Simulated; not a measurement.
# GeAu2: one candidate structure

Where does GeAu2 go from the start given, fluorite type (Fm-3m, No. 225)?

Method: DFT PBE, scalar-relativistic, plane waves, PAW.

### 1 The system as given

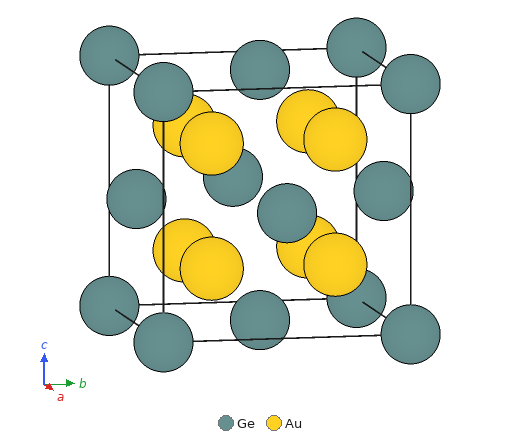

Start, viewed slightly off an axis; germanium teal, gold amber. Atoms on the faces are drawn again on the opposite ones. The cell drawn here is the conventional one.

As a file:

```
CELL_PARAMETERS angstrom
0.00000 2.98927 2.98927
2.98927 0.00000 2.98927
2.98927 2.98927 0.00000
ATOMIC_POSITIONS crystal
Ge 0.00000 0.00000 0.00000
Au 0.25000 0.25000 0.25000
Au 0.75000 0.75000 0.75000
```

### 2 Quick check of gap, pressure and forces

The input, input.yaml:

```yaml
crystal:
  lattice:
    - [0.0, 2.9892719724, 2.9892719724]
    - [2.9892719724, 0.0, 2.9892719724]
    - [2.9892719724, 2.9892719724, 0.0]
  atoms:
    - { symbol: Ge, position: [0.0, 0.0, 0.0] }
    - { symbol: Au, position: [0.25, 0.25, 0.25] }
    - { symbol: Au, position: [0.75, 0.75, 0.75] }
basis:
  ecutwfc: 420
kpoints:
  mp_grid: { grid: [6, 6, 6] }
hamiltonian:
  xc: pbe
scf:
  occupations: { method: gaussian, width: 0.1 }
  lower_state_search: "off"
output:
  forces: true
  stress: true
  eigenvalues: true
```

On the command line:

```sh
dft run input.yaml --threads 1 --pin off --max-ram 2560MiB --backend cpu --events-out ev --progress --plain --runs-dir out
```

Log, cut to the lines that bear on the results:

```text
Warning: RAYON_NUM_THREADS=1 ignored (pool sized by the plan → 1); use --threads N
[...]
Pseudopotentials: kind: paw
Pseudopotential: Ge, paw, valence charge 14, recommended cutoff 420 eV (normal), Ge.paw
Pseudopotential: Au, paw, valence charge 19, recommended cutoff 420 eV (normal), Au.paw
Functional definition: PBE
[...]
Crystal: 3 atoms, lattice volume = 53.423 Å³
Basis set: ecut = 420 eV, 1037 PW (Γ), exchange–correlation on 60×60×60 points (8 copies of the dense FFT grid, shifted against one another)
Bands: 32, of which v1, the nominal top of the filled ones, is band 26 counted from 1 (25 counted from 0)
Symmetry: 48 space group operations
Space group: Fm-3m (ITA 225), of the structure as read, at distance tolerance 3.8e-5 Å
k-points: 16 of 216
[...]
SCF iter   1: F=—  HF=-30593.117282 eV  |F-HF|=—  |Δ(HF+E_count)|=         —  Δρ=1.34e-3  dr2=4.29e-4  ethr=1.77e-3  ⟨swp⟩=5.2  Hψ=1869  notcnv=0  defer=4
[...]
SCF iter   6: F=-30593.118095 eV  HF=-30593.118095 eV  |F-HF|=2.60e-8  |Δ(HF+E_count)|=   3.25e-8  Δρ=6.03e-6  dr2=3.36e-8  ethr=1.92e-10  ⟨swp⟩=4.8  Hψ=1713  notcnv=0
[...]
SCF converged after 6 iterations
Free energy (F): -30593.118095 eV
[...]
E sigma→0 (E₀):  -30593.111524 eV
Entropy (-TS):   -0.013142 eV (-4.381 meV/atom)
Fermi energy:    17.218204 eV
[...]
--- Forces (eV/Å), atoms counted from 1 ---
  atom   1  Ge     0.00000000    -0.00000000     0.00000000
  atom   2  Au    -0.00000000    -0.00000000     0.00000000
  atom   3  Au    -0.00000000    -0.00000000     0.00000000
[...]
--- Stress (GPa, compression-positive) ---
       14.809664      -0.000000      -0.000000
       -0.000000      14.809664      -0.000000
        0.000000      -0.000000      14.809664
  P = ⅓ Tr σ = 14.8097 GPa (148.097 kbar)
--- Band table (eV; the first three rows and the last of 16) ---
[...]
```

Run time: 2.8 s. Hardware: 1 thread of Intel Xeon Platinum 8259CL at 2.50GHz (Skylake/Cascade Lake), shared host; peak memory 0.39 GiB.

The probe gives pressure 14.8 GPa, largest force 0.00 eV/Å, gap on this mesh none (metal). With stress or forces this large, a rough relaxation on a coarse mesh goes ahead of the careful one.

### 3 A loose first relaxation

Changes to input.yaml since step 2:

```diff
@@ -22 +22,6 @@
   eigenvalues: true
+relax:
+  adjacent_minimum: "off"
+  f_tol: 0.04
+  max_steps: 70
+  cell: { stress_tol: 0.4 }
```

On the command line:

```sh
dft run input.yaml --threads 1 --pin off --max-ram 2560MiB --backend cpu --events-out ev --progress --plain --runs-dir out
```

Log:

```text
Warning: RAYON_NUM_THREADS=1 ignored (pool sized by the plan → 1); use --threads N
Engine: dft, x86_64-unknown-linux-gnu
[... 4 set-up lines as earlier in the session ...]
  parameter kappa = 0.804
  parameter beta = 0.06672455060314922
  exchange = pbe_x(kappa = kappa, mu = beta*pi^2/3)
  correlation = pbe_c(beta = beta)
Crystal: 3 atoms, lattice volume = 53.423 Å³
Basis set: ecut = 420 eV, 1037 PW (Γ), exchange–correlation on 60×60×60 points (8 copies of the dense FFT grid, shifted against one another)
Bands: 32, of which v1, the nominal top of the filled ones, is band 26 counted from 1 (25 counted from 0)
[... 2 set-up lines as earlier in the session ...]
k-points: 16 of 216
Non-local potential: Ge, projectors of the file, l = 0: 2, l = 1: 2, l = 2: 3, l = 3: 1
Non-local potential: Au, projectors of the file, l = 0: 3, l = 1: 2, l = 2: 2, l = 3: 1
PAW form: soft (Blöchl's): semilocal exchange-correlation on the pseudo side does not see the compensation charge
PAW one-centre angular grid: Ge, 590 points (default); XC on 64 Gauss nodes
PAW one-centre angular grid: Au, 590 points (default); XC on 64 Gauss nodes
Initial density: superposition of atomic densities (neutral atoms: chi_scale 0, normalization atom), corrected by the library's trained network
Initial wavefunctions: pseudopotential atomic-orbital guess
Functional: x = pbe(κ = 0.804, μ = 0.2195149727645171), c = pbe(β = 0.06672455060314922)
SCF iter   1: F=—  HF=-30593.117280 eV  |F-HF|=—  |Δ(HF+E_count)|=         —  Δρ=1.34e-3  dr2=4.29e-4  ethr=1.77e-3  ⟨swp⟩=5.2  Hψ=1869  notcnv=0  defer=4
preconditioner: auto → LDOS  [insulator: Δε(μ)=0.235 eV  Ē_g=16.205 eV  σ=0.100 eV  W_gap=0.53  n_scr=14 (ndim 8)  ℏωp=30.5 eV  f_vac=0.037  D(μ)=2.63/eV (n_scr^D=26)  ε∞_Penn≈4.5  β→1.0]
SCF iter   2: F=—  HF=-30593.118175 eV  |F-HF|=—  |Δ(HF+E_count)|=   8.95e-4  Δρ=6.76e-4  dr2=1.64e-4  ethr=8.25e-7  ⟨swp⟩=3.0  Hψ=1163  notcnv=0  defer=4
SCF iter   3: F=—  HF=-30593.118080 eV  |F-HF|=—  |Δ(HF+E_count)|=   9.54e-5  Δρ=1.72e-4  dr2=1.11e-5  ethr=3.16e-7  ⟨swp⟩=2.0  Hψ=780  notcnv=0  defer=4
SCF iter   4: F=—  HF=-30593.118095 eV  |F-HF|=—  |Δ(HF+E_count)|=   1.48e-5  Δρ=6.52e-5  dr2=1.28e-6  ethr=2.13e-8  ⟨swp⟩=2.0  Hψ=769  notcnv=0  defer=4
SCF iter   5: F=—  HF=-30593.118095 eV  |F-HF|=—  |Δ(HF+E_count)|=   2.40e-7  Δρ=1.69e-5  dr2=1.68e-7  ethr=2.45e-9  ⟨swp⟩=2.0  Hψ=790  notcnv=0  defer=4
SCF iter   6: F=-30593.118095 eV  HF=-30593.118095 eV  |F-HF|=2.60e-8  |Δ(HF+E_count)|=   3.24e-8  Δρ=6.03e-6  dr2=3.36e-8  ethr=1.92e-10  ⟨swp⟩=7.5  Hψ=1913  notcnv=0
SCF 1 converged in 6 iterations: F = -30593.118095 eV  dr2 = 3.36e-8
relax step   1: F+E_penalty+E_count = -30593.11809505 eV  Δ(F+E_penalty+E_count) = +0.000e0 eV  max|allowed force component| = 4.240e-18 eV/Å  Δτ_max = 0.0000 Å  P = +14.810 GPa  Ω = 53.423 Å³  (6 SCF iters, dr2 threshold 1.00e-7 eV, accepted)
Crystal: 3 atoms, lattice volume = 61.623 Å³
Basis set: ecut = 420 eV, 1243 PW (Γ), exchange–correlation on 60×60×60 points (8 copies of the dense FFT grid, shifted against one another)
Initial density: handed on by an earlier stage of this run
Initial wavefunctions: those handed on with the density
iter 1 solved again at ethr=5.93e-4 eV; its pass at ethr=3.10e-3 eV (dr2=3.08e-1 eV) is discarded
SCF iter   1: F=—  HF=-30593.462483 eV  |F-HF|=—  |Δ(HF+E_count)|=         —  Δρ=1.70e-2  dr2=3.11e-1  ethr=5.93e-4  ⟨swp⟩=1.1  Hψ=2765  notcnv=0
preconditioner: auto → none  [insulator: Δε(μ)=0.174 eV  Ē_g=15.230 eV  σ=0.100 eV  W_gap=0.77  n_scr=14 (ndim 8)  ℏωp=28.4 eV  f_vac=0.058  D(μ)=0.98/eV (n_scr^D=0)  ε∞_Penn≈4.5]
SCF iter   2: F=—  HF=-30593.404843 eV  |F-HF|=—  |Δ(HF+E_count)|=   5.76e-2  Δρ=1.23e-2  dr2=1.01e-1  ethr=5.93e-4  ⟨swp⟩=2.9  Hψ=850  notcnv=0
preconditioner: auto → LDOS  [metal: Δε(μ)=0.089 eV  Ē_g=15.250 eV  σ=0.100 eV  W_gap=0.47  n_scr=14 (ndim 8)  ℏωp=28.4 eV  f_vac=0.058  D(μ)=1.42/eV (n_scr^D=14)  β→1.0]
SCF iter   3: F=—  HF=-30593.376023 eV  |F-HF|=—  |Δ(HF+E_count)|=   2.88e-2  Δρ=2.07e-3  dr2=2.73e-3  ethr=1.95e-4  ⟨swp⟩=2.9  Hψ=1088  notcnv=0  defer=18
SCF iter   4: F=—  HF=-30593.375555 eV  |F-HF|=—  |Δ(HF+E_count)|=   4.67e-4  Δρ=4.18e-4  dr2=8.64e-5  ethr=5.25e-6  ⟨swp⟩=2.0  Hψ=773  notcnv=0  defer=18
SCF iter   5: F=—  HF=-30593.375575 eV  |F-HF|=—  |Δ(HF+E_count)|=   2.01e-5  Δρ=2.06e-4  dr2=1.54e-5  ethr=1.66e-7  ⟨swp⟩=2.1  Hψ=773  notcnv=0  defer=18
SCF iter   6: F=-30593.375571 eV  HF=-30593.375571 eV  |F-HF|=3.36e-7  |Δ(HF+E_count)|=   4.55e-6  Δρ=2.63e-5  dr2=1.95e-7  ethr=5.77e-10  ⟨swp⟩=7.9  Hψ=2520  notcnv=0
SCF 2 converged in 6 iterations: F = -30593.375571 eV  dr2 = 1.95e-7
relax step   2: F+E_penalty+E_count = -30593.37557102 eV  Δ(F+E_penalty+E_count) = -2.575e-1 eV  max|allowed force component| = 1.908e-17 eV/Å  Δτ_max = 0.0000 Å  P = -2.259 GPa  Ω = 61.623 Å³  energy of the carried Pulay correction = -2.800e-3 eV  (6 SCF iters, dr2 threshold 3.00e-7 eV, accepted)
Crystal: 3 atoms, lattice volume = 60.396 Å³
iter 1 solved again at ethr=1.12e-5 eV; its pass at ethr=3.10e-3 eV (dr2=5.83e-3 eV) is discarded
SCF iter   1: F=—  HF=-30593.388420 eV  |F-HF|=—  |Δ(HF+E_count)|=         —  Δρ=2.31e-3  dr2=5.51e-3  ethr=1.12e-5  ⟨swp⟩=1.9  Hψ=2416  notcnv=0
preconditioner: auto → LDOS  [insulator: Δε(μ)=0.122 eV  Ē_g=15.374 eV  σ=0.100 eV  W_gap=0.61  n_scr=14 (ndim 8)  ℏωp=28.7 eV  f_vac=0.050  D(μ)=1.21/eV (n_scr^D=8)  ε∞_Penn≈4.5  β→1.0]
SCF iter   2: F=—  HF=-30593.387304 eV  |F-HF|=—  |Δ(HF+E_count)|=   1.12e-3  Δρ=1.67e-3  dr2=1.45e-3  ethr=1.06e-5  ⟨swp⟩=2.0  Hψ=702  notcnv=0
SCF iter   3: F=—  HF=-30593.386923 eV  |F-HF|=—  |Δ(HF+E_count)|=   3.82e-4  Δρ=4.52e-4  dr2=1.47e-4  ethr=2.78e-6  ⟨swp⟩=2.0  Hψ=875  notcnv=0
SCF iter   4: F=—  HF=-30593.386886 eV  |F-HF|=—  |Δ(HF+E_count)|=   3.63e-5  Δρ=8.08e-5  dr2=6.11e-6  ethr=2.83e-7  ⟨swp⟩=2.0  Hψ=661  notcnv=0
SCF iter   5: F=—  HF=-30593.386885 eV  |F-HF|=—  |Δ(HF+E_count)|=   1.59e-6  Δρ=3.57e-5  dr2=3.10e-7  ethr=1.17e-8  ⟨swp⟩=2.0  Hψ=797  notcnv=0
SCF iter   6: F=-30593.386884 eV  HF=-30593.386884 eV  |F-HF|=1.32e-8  |Δ(HF+E_count)|=   4.37e-7  Δρ=4.85e-6  dr2=4.86e-9  ethr=5.77e-10  ⟨swp⟩=5.0  Hψ=1986  notcnv=0
SCF 3 converged in 6 iterations: F = -30593.386884 eV  dr2 = 4.86e-9
relax step   3: F+E_penalty+E_count = -30593.38688438 eV  Δ(F+E_penalty+E_count) = -1.131e-2 eV  max|allowed force component| = 1.821e-17 eV/Å  Δτ_max = 0.0000 Å  P = -0.544 GPa  Ω = 60.396 Å³  energy of the carried Pulay correction = -2.407e-3 eV  (6 SCF iters, dr2 threshold 3.00e-7 eV, accepted)
Crystal: 3 atoms, lattice volume = 60.047 Å³
Basis set: ecut = 420 eV, 1211 PW (Γ), exchange–correlation on 60×60×60 points (8 copies of the dense FFT grid, shifted against one another)
iter 1 solved again at ethr=5.95e-7 eV; its pass at ethr=3.10e-3 eV (dr2=3.09e-4 eV) is discarded
SCF iter   1: F=—  HF=-30593.387713 eV  |F-HF|=—  |Δ(HF+E_count)|=         —  Δρ=6.62e-4  dr2=4.51e-4  ethr=5.95e-7  ⟨swp⟩=2.1  Hψ=2256  notcnv=0
preconditioner: auto → LDOS  [insulator: Δε(μ)=0.128 eV  Ē_g=15.412 eV  σ=0.100 eV  W_gap=0.64  n_scr=14 (ndim 8)  ℏωp=28.8 eV  f_vac=0.050  D(μ)=1.19/eV (n_scr^D=8)  ε∞_Penn≈4.5  β→1.0]
SCF iter   2: F=—  HF=-30593.387625 eV  |F-HF|=—  |Δ(HF+E_count)|=   8.79e-5  Δρ=4.83e-4  dr2=1.20e-4  ethr=5.95e-7  ⟨swp⟩=2.1  Hψ=718  notcnv=0
SCF iter   3: F=—  HF=-30593.387602 eV  |F-HF|=—  |Δ(HF+E_count)|=   2.31e-5  Δρ=1.33e-4  dr2=1.27e-5  ethr=2.30e-7  ⟨swp⟩=2.0  Hψ=889  notcnv=0
SCF iter   4: F=—  HF=-30593.387599 eV  |F-HF|=—  |Δ(HF+E_count)|=   3.39e-6  Δρ=2.46e-5  dr2=5.37e-7  ethr=2.43e-8  ⟨swp⟩=2.0  Hψ=661  notcnv=0
SCF iter   5: F=-30593.387599 eV  HF=-30593.387599 eV  |F-HF|=9.38e-8  |Δ(HF+E_count)|=   1.23e-7  Δρ=1.02e-5  dr2=2.74e-8  ethr=5.77e-10  ⟨swp⟩=5.2  Hψ=2043  notcnv=0
SCF 4 converged in 5 iterations: F = -30593.387599 eV  dr2 = 2.74e-8
relax step   4: F+E_penalty+E_count = -30593.38759864 eV  Δ(F+E_penalty+E_count) = -7.143e-4 eV  max|allowed force component| = 1.944e-17 eV/Å  Δτ_max = 0.0000 Å  P = -0.004 GPa  Ω = 60.047 Å³  energy of the carried Pulay correction = -2.293e-3 eV  (5 SCF iters, dr2 threshold 3.00e-7 eV, accepted)
Initial wavefunctions: pseudopotential atomic-orbital guess (no wavefunctions were taken with the density)
iter 1 solved again at ethr=1.01e-7 eV; its pass at ethr=3.10e-3 eV (dr2=5.24e-5 eV) is discarded
SCF iter   1: F=—  HF=-30593.373958 eV  |F-HF|=—  |Δ(HF+E_count)|=         —  Δρ=1.72e-3  dr2=5.64e-5  ethr=1.01e-7  ⟨swp⟩=3.0  Hψ=3123  notcnv=0
preconditioner: auto → LDOS  [insulator: Δε(μ)=0.133 eV  Ē_g=15.416 eV  σ=0.100 eV  W_gap=0.65  n_scr=14 (ndim 8)  ℏωp=28.8 eV  f_vac=0.050  D(μ)=1.16/eV (n_scr^D=8)  ε∞_Penn≈4.5  β→1.0]
SCF iter   2: F=—  HF=-30593.389583 eV  |F-HF|=—  |Δ(HF+E_count)|=   1.56e-2  Δρ=1.27e-4  dr2=1.84e-5  ethr=1.01e-7  ⟨swp⟩=2.0  Hψ=713  notcnv=0
SCF iter   3: F=—  HF=-30593.389587 eV  |F-HF|=—  |Δ(HF+E_count)|=   3.67e-6  Δρ=6.87e-5  dr2=2.05e-6  ethr=3.53e-8  ⟨swp⟩=2.0  Hψ=707  notcnv=0
SCF iter   4: F=—  HF=-30593.389594 eV  |F-HF|=—  |Δ(HF+E_count)|=   6.77e-6  Δρ=3.06e-5  dr2=6.75e-7  ethr=3.94e-9  ⟨swp⟩=2.0  Hψ=797  notcnv=0
SCF iter   5: F=—  HF=-30593.389594 eV  |F-HF|=—  |Δ(HF+E_count)|=   3.72e-7  Δρ=1.11e-5  dr2=7.82e-8  ethr=1.30e-9  ⟨swp⟩=2.1  Hψ=716  notcnv=0
SCF iter   6: F=-30593.389594 eV  HF=-30593.389594 eV  |F-HF|=4.52e-9  |Δ(HF+E_count)|=   1.01e-7  Δρ=1.58e-6  dr2=1.15e-9  ethr=3.69e-12  ⟨swp⟩=3.2  Hψ=2192  notcnv=0
SCF 5 converged in 6 iterations: F = -30593.389594 eV  dr2 = 1.15e-9
relax step   5: F+E_penalty+E_count = -30593.38959431 eV  Δ(F+E_penalty+E_count) = -1.996e-3 eV  max|allowed force component| = 1.848e-17 eV/Å  Δτ_max = 0.0000 Å  P = -0.004 GPa  Ω = 60.047 Å³  stress off target by 4.44e-3 GPa  SCF on the basis re-selected at this cell (its energy is not comparable with the rows above)  (6 SCF iters)
basis re-selected at this cell: Δ(F+E_penalty+E_count) = -1.996e-3 eV, ΔP = -0.001 GPa vs the last step (what re-selecting the basis moved, of the pressure what is left beyond the Pulay correction that the steps carried, after the strain that the cell walked since its last selection, with what the two solves' SCF thresholds leave and, on support functions, any second-order correction that the steps lacked; it is no measure of the basis error at this ecutwfc). This SCF's stress stands 4.44e-3 GPa from its target on what of the cell is left free (relax.cell.stress_tol is 4.00e-1 GPa) and its largest allowed force component is 1.85e-17 eV/Å (relax.f_tol is 4.00e-2 eV/Å): within both
SCF converged after 6 iterations
Free energy (F): -30593.389594 eV
Harris-Foulkes:  -30593.389594 eV  (|F-HF|=4.52e-9)
Internal energy: -30593.383743 eV  (E = F + TS)
E sigma→0 (E₀):  -30593.386669 eV
Entropy (-TS):   -0.005852 eV (-1.951 meV/atom)
Fermi energy:    14.496644 eV
--- Per-component energies (eV) ---
  E_band       = -712.138777
  E_kinetic    = 1319.501525
  E_local      = -6532.137612  (includes V_loc(G=0)·N_el)
  E_nonlocal   = 564.949995
  E_hartree    = 2792.616332
  E_xc         = -530.944612
  E_vxc        = -614.180902  (∫ρ·V_xc dr)
  E_paw        = -21432.798963  (= ΣΔE_a)
  E_vpaw       = -1035.510866  (= ΣTr[D̂ρ^β])
  E_aug_tail   = 0.003119  (compensation charges beyond the density's cutoff)
  E_ewald      = -6774.573527
  E_smearing   = -0.005852  (= −TS)
  E_closure    = -0.000000  (closes the sum)
  Σ components = -30593.389594   (vs F -30593.389594, Δ=0.00e0)
--- Forces (eV/Å), atoms counted from 1 ---
  atom   1  Ge    -0.00000000     0.00000000     0.00000000
  atom   2  Au     0.00000000     0.00000000     0.00000000
  atom   3  Au    -0.00000000    -0.00000000    -0.00000000
  max |Σ_I F_I| component: 3.47e-18 eV/Å
--- Stress (GPa, compression-positive) ---
       -0.004439       0.000000       0.000000
        0.000000      -0.004439      -0.000000
        0.000000      -0.000000      -0.004439
  P = ⅓ Tr σ = -0.0044 GPa (-0.044 kbar)
--- Band table (eV; the first three rows and the last of 16) ---
  k-point 0: bands = ["-90.9879", "-90.9843", "-42.4510", "-42.4510", "-42.4510", "-42.4119", "-42.4119", "-42.4119", "-10.2445", "-10.2445", "-10.2445", "-10.2272", "-10.2272", "3.4837", "8.5967", "8.5967", "8.5967", "9.0728", "9.0728", "11.3031", "11.3031", "11.3031", "12.1503", "12.1503", "15.2019", "18.0013", "18.0013", "18.0013", "18.5125", "18.5125", "18.5125", "19.3872"]
  k-point 1: bands = ["-90.9876", "-90.9845", "-42.4485", "-42.4484", "-42.4484", "-42.4147", "-42.4145", "-42.4145", "-10.2452", "-10.2445", "-10.2445", "-10.2269", "-10.2269", "3.7528", "8.5585", "8.7205", "8.7205", "9.2328", "9.2328", "11.1140", "11.1727", "11.1727", "11.8234", "11.8234", "14.5645", "15.8932", "17.3463", "17.3463", "19.1219", "19.4924", "19.4924", "21.6574"]
  k-point 2: bands = ["-90.9870", "-90.9852", "-42.4416", "-42.4413", "-42.4413", "-42.4222", "-42.4218", "-42.4218", "-10.2466", "-10.2445", "-10.2445", "-10.2265", "-10.2265", "4.4045", "8.5624", "9.0462", "9.0462", "9.6800", "9.6800", "10.7114", "10.8056", "10.8056", "11.1068", "11.1068", "12.1673", "15.6001", "16.9021", "16.9021", "20.2603", "20.2603", "21.0788", "21.5619"]
  k-point 15: bands = ["-90.9864", "-90.9858", "-42.4582", "-42.4560", "-42.4434", "-42.4200", "-42.4075", "-42.4056", "-10.2477", "-10.2454", "-10.2442", "-10.2267", "-10.2252", "5.2446", "8.0731", "8.9762", "9.5820", "9.5895", "10.0929", "10.5629", "10.7938", "10.9562", "11.1844", "11.2068", "12.5522", "12.9078", "13.0365", "17.9984", "19.5332", "21.3722", "22.4599", "25.8319"]
--- Relaxed structure (4 steps of the walk, 4 accepted, 1 SCFs on fresh bases) ---
  F+E_penalty+E_count = -30593.38959431 eV   max|allowed force component| = 1.848e-17 eV/Å   (the final SCF, on the basis selected at the relaxed cell)
  cell:  # Å, volume = 60.0473 Å³
    - [-7.0698286540759195e-34, 3.1080484929396324, 3.1080484929396324]
    - [3.1080484929396324, -8.598440347078021e-34, 3.1080484929396324]
    - [3.1080484929396324, 3.1080484929396324, -9.426438260856843e-34]
  atoms:
    - { symbol: Ge, position: [-2.8746067046709533e-33, 2.953413281823914e-33, 1.8436808424797715e-33] }
    - { symbol: Au, position: [0.25, 0.25, 0.25] }
    - { symbol: Au, position: [0.75, 0.75, 0.75] }
```

Run time: 17 s. Hardware: 1 thread of Intel Xeon Platinum 8259CL at 2.50GHz (Skylake/Cascade Lake), shared host; peak memory 0.41 GiB.

Relaxation path:

```
step  energy from step 1 (eV/cell)  largest force component (eV/Å)  pressure (GPa)  volume (Å³)
   1                        0.0000                          0.0000           14.81        53.42
   2                       -0.2575                          0.0000           -2.26        61.62
   3                       -0.2688                          0.0000           -0.54        60.40
   4                       -0.2695                          0.0000            0.00        60.05
   5                       -0.2715                          0.0000            0.00        60.05
```

Step 1 is the start. Step 5 repeats the geometry before it on a plane-wave basis chosen anew for that cell, so its energy need not be comparable with the rows above.

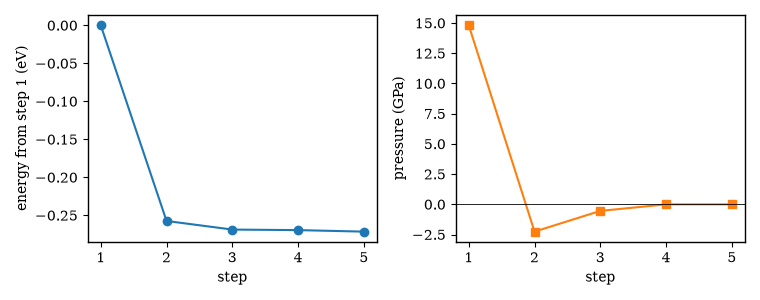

Energy and pressure along the relaxation.

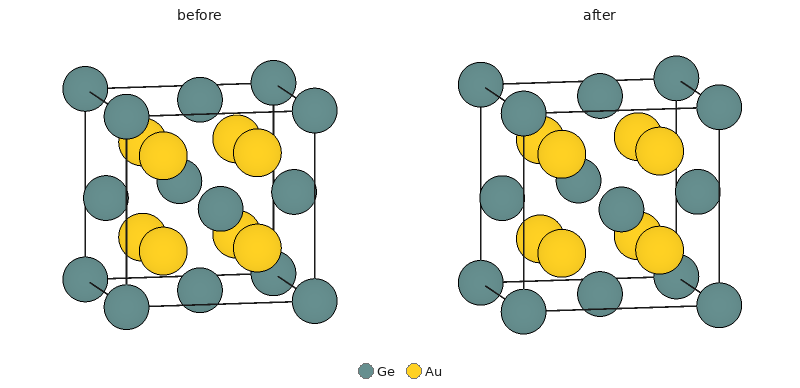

The structure before (left) and after (right) the relaxation, drawn at the same scale.

Lengths and angles in the start's conventional setting:

|  | before | after | change |
| --- | --- | --- | --- |
| a (Å) | 5.979 | 6.216 | +4.0 % |
| b (Å) | 5.979 | 6.216 | +4.0 % |
| c (Å) | 5.979 | 6.216 | +4.0 % |
| volume (Å³/atom) | 17.81 | 20.02 | +12.4 % |
| shortest distance (Å) | 2.589 | 2.692 | +4.0 % |
| space group (0.01 Å) | Fm-3m | Fm-3m | same |

Forces and stress were held to the start's 48 operations: a distortion of lower symmetry was not tested.

(Part 1 of 2 ends here.)
